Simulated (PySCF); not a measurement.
```xyz
6
charge 0, multiplicity 1
Ga    0.3244    0.6367   -0.0126
Cl    2.4297    0.8174    0.2720
Cl   -0.8075    2.4112   -0.3445
N    -0.4816   -0.9587    0.0255
H    -1.4771   -1.0771   -0.1113
H     0.0122   -1.8295    0.1709
```

Describe the molecule in this file.

The molecule is Cl₂GaH₂N. SMILES: `[NH2][Ga]([Cl])[Cl]`. All atoms lie on one plane. Coordination: 1 Ga trigonal planar; 1 N trigonal planar.

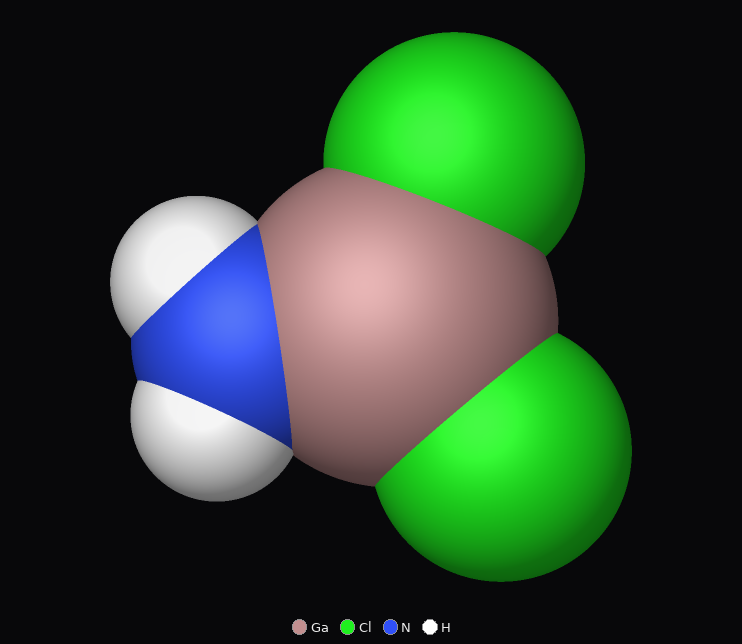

The picture comes from a calculation with PySCF.

Run time: the PBE/pcSseg-1 Ga:pcSseg-2 NMR shielding run behind this (6 atoms in its input) took 10 s (wall time) on one thread (processor not recorded).
